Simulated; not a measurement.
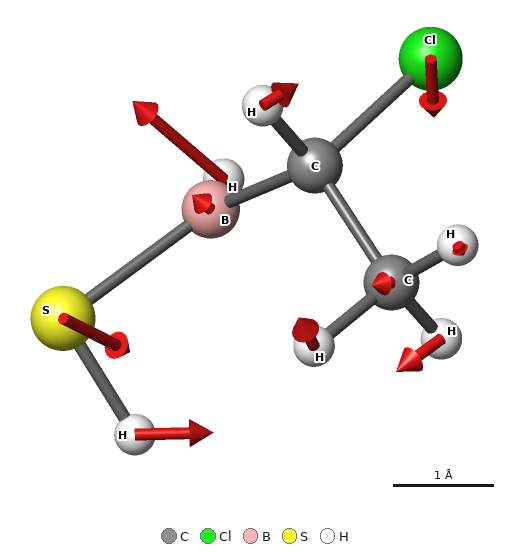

This is a relaxation of C₂H₆BClS (coarse preliminary run). The starting structure is drawn; red arrows show the displacements, at their true length. The two geometries are superimposed by the best rigid fit.

Style: ball-and-stick. Shown from a free direction.

The start comes from a force field.

Method: RKS PBE-D4/def2-SVP.

Input
```yaml
crystal:
  periodic: [false, false, false]
  atoms:
    - {symbol: C, position_ang: [-0.661800, -0.811700, 0.753000]}
    - {symbol: C, position_ang: [0.260900, 0.404300, 0.681700]}
    - {symbol: Cl, position_ang: [1.595500, 0.113400, 1.779000]}
    - {symbol: B, position_ang: [0.895400, 0.635300, -0.801400]}
    - {symbol: S, position_ang: [-0.344200, 1.105900, -2.210400]}
    - {symbol: H, position_ang: [-1.074900, -0.883500, 1.780600]}
    - {symbol: H, position_ang: [-0.187400, -1.704800, 0.420000]}
    - {symbol: H, position_ang: [-1.551600, -0.558100, 0.083500]}
    - {symbol: H, position_ang: [-0.252000, 1.350300, 1.047500]}
    - {symbol: H, position_ang: [1.978800, 0.523400, -1.002000]}
    - {symbol: H, position_ang: [-0.593400, -0.231600, -2.510800]}
basis:
  gaussian: {orbitals: def2-SVP}
hamiltonian: {xc: pbe, dispersion: d4}
relax: {f_tol: 0.03, max_steps: 200}
```

Launched with:
```bash
dft run in.yaml --threads 4 --pin off --events-out ev --progress --plain --max-ram 10444MiB
```

> What did the optimiser do to the structure, and how much energy did it gain?

Over 21 geometry steps the energy falls by 128.3 kJ/mol. Largest force component: 4.5 eV/Å at the start, 0.02 eV/Å at the end. The largest move after the best rigid fit is that of H10, 1.44 Å. By element the largest moves are H 1.44 Å, S 1.19 Å, Cl 0.83 Å, B 0.29 Å, C 0.28 Å. Among the contacts that change: B4–S5 1.935 → 1.786 Å, B4–H10 1.107 → 1.213 Å, C2–Cl3 1.752 → 1.849 Å, C1–H7 1.065 → 1.109 Å. Among the angles between lasting bonds that change: Cl3–C2–B4 107.3° → 97.2°, C2–B4–S5 116.6° → 125.7°, C1–C2–B4 113.0° → 120.9°. Among other motions, groups turn about B4–S5 by about 90°, C2–B4 by about 80°.

The run behind this (11 atoms in its input) took 21 s (wall time) on 4 threads of Intel Xeon Platinum 8375C. The host was shared with other jobs. The program was a development build.
